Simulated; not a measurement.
# C3H3N: rigid scan of one bond length from a Python script

How does the energy of C3H3N change as one bond is stretched? The task is a rigid scan of one bond length, for C3H3N. SMILES: C#CC=N.

Computed with the Python package of the program. Level of theory: B3LYP+D4/def2-SVP.

## 1. The structure

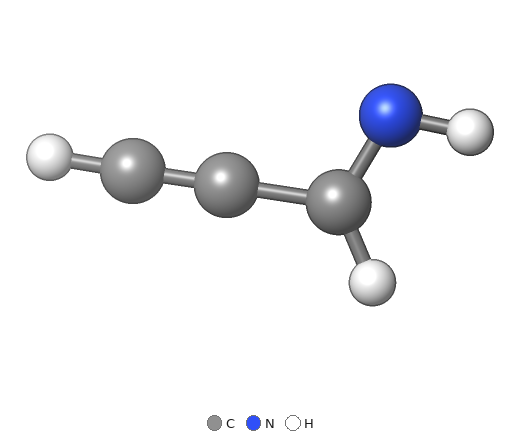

The structure that the script starts from, seen from a chosen angle (carbon grey, nitrogen blue, hydrogen white).

No structure file is read: the coordinates are typed or built in the script.

## 2. The code

Input file scan_c3h3n.py:

```python
'''Stretching a bond of C3H3N, the rest held rigid.'''

import logging
import sys

import dft
import matplotlib.pyplot as plt
import numpy as np

logging.basicConfig(stream=sys.stdout, format='[%(levelname)s] %(message)s')
logger = logging.getLogger('run')
logger.setLevel(logging.INFO)

geometry_ang = [
    ('C', (1.7946, 0.2664, -0.5781)),
    ('C', (0.6914, -0.02, -0.1984)),
    ('C', (-0.6226, -0.3656, 0.2547)),
    ('N', (-1.416, 0.6409, 0.2876)),
    ('H', (2.768, 0.5355, -0.9163)),
    ('H', (-0.8764, -1.3987, 0.5336)),
    ('H', (-2.3391, 0.3416, 0.617)),
]
system = dft.Crystal.molecule()
for symbol, xyz in geometry_ang:
    system = system.atom(symbol, xyz)

symbols = [site.symbol for site in system.cartesian_sites]
start = np.array([site.position_ang for site in system.cartesian_sites])
axis = (start[4] - start[0]) / np.linalg.norm(start[4] - start[0])
moving = [4]
lengths, energies = [0.91, 0.98, 1.07, 1.17, 1.33, 1.6, 1.92, 2.34], []
for length in lengths:
    xyz = start.copy()
    xyz[moving] += (length - np.linalg.norm(start[4] - start[0])) * axis
    point = dft.Crystal.molecule()
    for symbol, place in zip(symbols, xyz):
        point = point.atom(symbol, place.tolist())
    setup = (
        point.calculation()
        .basis(gaussian='def2-SVP')
        .functional('B3LYP', dispersion='d4')
        .accuracy('medium')
        .spin('collinear')
    )
    rep = setup.run(threads=1, pin='off').report
    energies.append(rep['free_energy_ev'])
    logger.info(f'r = {length:6.3f} A  E = {energies[-1]:.5f} eV  <S^2> = {abs(rep["mean_field"]["state"]["spin_squared"]):.3f}')

print('energy above the lowest point (eV):', [round(e - min(energies), 3) for e in energies])
plt.figure(figsize=(4.5, 3))
plt.plot(lengths, np.array(energies) - min(energies), 'o-')
plt.xlabel('bond length (A)')
plt.ylabel('E - E(min) (eV)')
plt.tight_layout()
plt.savefig('scan.png', dpi=100)
```

## 3. The input behind the calls

The package turns the script's settings into the engine's input (first run):

```yaml
crystal:
  periodic: [false, false, false]
  atoms:
    - { symbol: C, position_ang: [1.7946, 0.2664, -0.5781] }
    - { symbol: C, position_ang: [0.6914, -0.02, -0.1984] }
    - { symbol: C, position_ang: [-0.6226, -0.3656, 0.2547] }
    - { symbol: "N", position_ang: [-1.416, 0.6409, 0.2876] }
    - { symbol: H, position_ang: [2.6263033676214556, 0.4963274462984731, -0.8670686448834768] }
    - { symbol: H, position_ang: [-0.8764, -1.3987, 0.5336] }
    - { symbol: H, position_ang: [-2.3391, 0.3416, 0.617] }
accuracy: medium
basis:
  gaussian:
    orbitals: def2-SVP
hamiltonian:
  xc: b3lyp
  dispersion: d4
magnetization:
  spin_polarized: true
```

## 4. The run

Run with:

```sh
> python scan_c3h3n.py
```

The log of the run:

```text
[INFO] r =  0.910 A  E = -4642.89760 eV  <S^2> = 0.000
[INFO] r =  0.980 A  E = -4643.42861 eV  <S^2> = 0.000
[INFO] r =  1.070 A  E = -4643.63926 eV  <S^2> = 0.000
[INFO] r =  1.170 A  E = -4643.48442 eV  <S^2> = 0.000
[INFO] r =  1.330 A  E = -4642.79841 eV  <S^2> = 0.000
[INFO] r =  1.600 A  E = -4641.27298 eV  <S^2> = 0.000
[INFO] r =  1.920 A  E = -4639.56615 eV  <S^2> = 0.000
[INFO] r =  2.340 A  E = -4638.25415 eV  <S^2> = 0.614
energy above the lowest point (eV): [0.742, 0.211, 0.0, 0.155, 0.841, 2.366, 4.073, 5.385]
```

Wall time 17 s (1 thread of INTEL XEON PLATINUM 8581C at 2.10GHz (Emerald Rapids), shared host); peak memory 0.27 GiB.

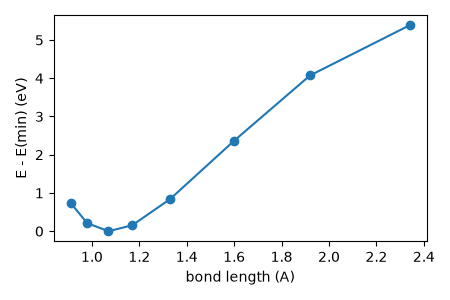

The script's own figure, scan.png.

## 5. What changed from run to run

The engine's inputs for some of the other runs:

Run 3, against run 1:

```diff
@@ -8 +8 @@
-    - { symbol: H, position_ang: [2.6263033676214556, 0.4963274462984731, -0.8670686448834768] }
+    - { symbol: H, position_ang: [2.7725369267636895, 0.5367542500432596, -0.917876318709143] }
```

Run 5, against run 1:

```diff
@@ -8 +8 @@
-    - { symbol: H, position_ang: [2.6263033676214556, 0.4963274462984731, -0.8670686448834768] }
+    - { symbol: H, position_ang: [3.0101664603698195, 0.6024478061285375, -1.0004387886758508] }
```

Run 6, against run 1:

```diff
@@ -8 +8 @@
-    - { symbol: H, position_ang: [2.6263033676214556, 0.4963274462984731, -0.8670686448834768] }
+    - { symbol: H, position_ang: [3.2569355914223395, 0.6706680374478647, -1.0861767382566625] }
```

## 6. The engine's runs

The 8 runs, in the order started:

```csv
run,distance (Å),energy from run 3 (eV),<S²>,SCF cycles,CPU time (s)
1,0.91,0.7417,0.00,16,1.3
2,0.98,0.2107,0.00,16,1.5
3,1.07,0.0000,0.00,17,1.6
4,1.17,0.1548,0.00,17,1.5
5,1.33,0.8409,0.00,17,1.3
6,1.60,2.3663,0.00,17,1.6
7,1.92,4.0731,0.00,30,2.3
8,2.34,5.3851,0.61,78,4.6
```

## 7. Outcome

```
                  quantity     value
             runs compared         8
           range of energy  5.385 eV
lowest point, distance (Å)      1.07
```

**Reading.** The lowest point, at 1.07, lies inside the range. The ends stand 0.742 and 5.39 eV above it. The distance scanned is the script's pair 0, 4. <S²> moves from 0.00 to 0.61: along the scan the mean field breaks spin symmetry. Notes:
- The rest of the molecule is held rigid at a force-field or estimated start geometry, and the basis set is modest; single-reference methods fail as a bond breaks.
- b3lyp holds the VWN-RPA fit, as in Gaussian; the form of ORCA and Turbomole is b3lyp5.
